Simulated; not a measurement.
**Run report: SiH2OF, frequency calculation**

The run: frequency calculation of SiH2OF, multiplicity 2, SMILES O[SiH]F. Method and program: MP2/6-31G*, UHF.

The geometry was optimised with MP2/6-31G*. Figures and captions count atoms from 1; the log counts them from 0 in places.

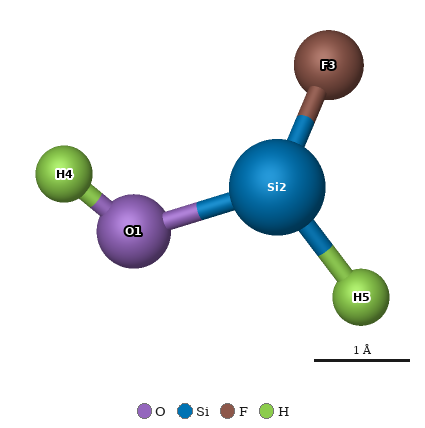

Fig. 1: The structure (ball-and-stick view, seen at a tilt; atoms are numbered from 1 in the order of the input). Bond lengths as drawn: F–Si 1.62 Å, H–O 0.97 Å, H–Si 1.48 Å and O–Si 1.66 Å.

**Input**
```yaml
crystal:
  periodic: [false, false, false]
  atoms:
    - {symbol: O, position_ang: [-0.614635, -0.899705, -0.312777]}
    - {symbol: Si, position_ang: [0.287132, 0.250902, 0.474663]}
    - {symbol: F, position_ang: [0.222320, 1.683839, -0.281246]}
    - {symbol: H, position_ang: [-1.577845, -0.785263, -0.304772]}
    - {symbol: H, position_ang: [1.683029, -0.249872, 0.424233]}
basis:
  gaussian: {orbitals: "6-31G*"}
magnetization: {spin_polarized: true, initial_magnetization: 1}
correlation: {method: mp2}
phonons: {temperatures: {t_min: 298.15, t_max: 298.15, t_step: 1}}
```

Hardware: 1 thread of Arm Neoverse V2, 112 GiB of memory available, shared host.

Run as:
```bash
dft run run.yaml --threads 1 --pin off --max-ram 3480MiB --events-out events.jsonl --progress --plain --runs-dir runs
```

**Output**
```
Functional definition: HF
  name "HF"
  exchange = exact_x
  correlation = 0
these checks for a lower state are left out or cut short: cluster_reference
514 factors; integrals over basis functions are off by at most 6.9e-4 eV
mean field evaluation 1: about -12634.9472 eV, gradient 2.7e1 eV
mean field evaluation 2: about -12634.9852 eV, gradient 2.7e1 eV
mean field evaluation 4: about -12637.8448 eV, gradient 2.1e0 eV
mean field evaluation 8: about -12637.9053 eV, gradient 3.5e-1 eV
mean field -12637.90753104 eV, -464.4345354844 hartree, gradient 6.0e-6 eV, S^2 0.753298; 0 other end points of the search recorded, 0 dependent functions left out
7 core orbitals not correlated: weight in the atoms' cores, before any rotation towards them, 1.000 or more for the frozen orbitals, at most 0.000 for the correlated occupied ones
reference -12637.90753104 eV, -464.4345354844 hartree; 10, 9 occupied and 36, 37 virtual orbitals, 514 factors
second order -11.47364406 eV of doubles, -0.00000000 eV of singles
the calculation of the forces begins
mean field evaluation 16: about -12637.8519 eV, gradient 1.9e-1 eV
these checks for a lower state are left out or cut short: starts, cluster_reference, orbital_swaps, neighbouring_geometries, increment
514 factors; integrals over basis functions are off by at most 6.9e-4 eV
mean field -12637.90508784 eV, -464.4344456985 hartree, gradient 2.8e-6 eV, S^2 0.753297; 0 other end points of the search recorded, 0 dependent functions left out
[... from here on the field's lines of each further geometry are left out, up to the last ...]
7 core orbitals not correlated: weight in the atoms' cores, before any rotation towards them, 1.000 or more for the frozen orbitals, at most 0.000 for the correlated occupied ones
reference -12637.90760810 eV, -464.4345383162 hartree; 10, 9 occupied and 36, 37 virtual orbitals, 514 factors
second order -11.47356135 eV of doubles, -0.00000000 eV of singles
the calculation of the forces begins
these checks for a lower state are left out or cut short: starts, cluster_reference, orbital_swaps, neighbouring_geometries, increment
514 factors; integrals over basis functions are off by at most 6.9e-4 eV
mean field -12637.90744055 eV, -464.4345321589 hartree, gradient 1.7e-6 eV, S^2 0.753303; 0 other end points of the search recorded, 0 dependent functions left out
7 core orbitals not correlated: weight in the atoms' cores, before any rotation towards them, 1.000 or more for the frozen orbitals, at most 0.000 for the correlated occupied ones
reference -12637.90744055 eV, -464.4345321589 hartree; 10, 9 occupied and 36, 37 virtual orbitals, 514 factors
second order -11.47372877 eV of doubles, -0.00000000 eV of singles
the calculation of the forces begins
mean field evaluation 256: about -12637.8518 eV, gradient 1.9e-1 eV
Total energy: -12649.38117510 eV, -464.8561841265 hartree
Atom 0 at    -0.614635    -0.899705    -0.312777 Å, force    -0.000201     0.000259     0.000135 eV/Å
Atom 1 at     0.287132     0.250902     0.474663 Å, force     0.000072    -0.000416    -0.000069 eV/Å
Atom 2 at     0.222320     1.683839    -0.281246 Å, force     0.000050     0.000087    -0.000053 eV/Å
Atom 3 at    -1.577845    -0.785263    -0.304772 Å, force     0.000205    -0.000090    -0.000032 eV/Å
Atom 4 at     1.683029    -0.249872     0.424233 Å, force    -0.000126     0.000160     0.000019 eV/Å
Dipole moment:    -0.270823    -0.094009     0.205405 e Å
Vibrations: 257.52 346.25 733.71 824.29 849.23 924.54 956.13 2305.91 3832.88 cm⁻¹, zero-point energy 0.683802 eV
Checks for a lower state left out: cluster_reference
```

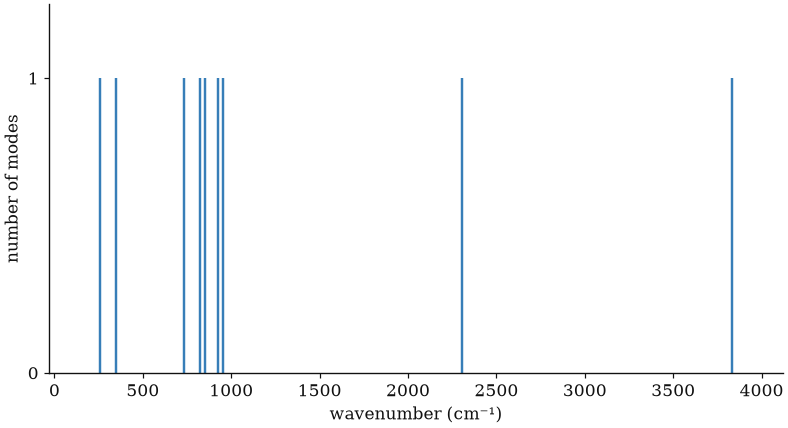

Fig. 2: Harmonic vibrational wavenumbers from the force constants; neighbouring modes closer than 16 cm⁻¹ are counted in one stick. 9 modes from 258 to 3833 cm⁻¹, none imaginary.

**Key numbers**

| quantity | value |
| --- | --- |
| outcome | converged |
| total energy | −464.856184 hartree |
| SCF energy | −464.434535 hartree |
| MP2 energy | −464.856184 hartree |
| correlation energy | −0.421649 hartree |
| basis functions | 53 |
| largest force | 0.000 eV/Å |
| ⟨S²⟩ | 0.753 |
| SCF solution under orbital rotations | stable |
| zero-point energy | 0.025129 hartree |
| wavenumbers, lowest and highest | 258 and 3833 cm⁻¹ |
| wall time | 27 s |
| peak memory | 0.11 GiB |
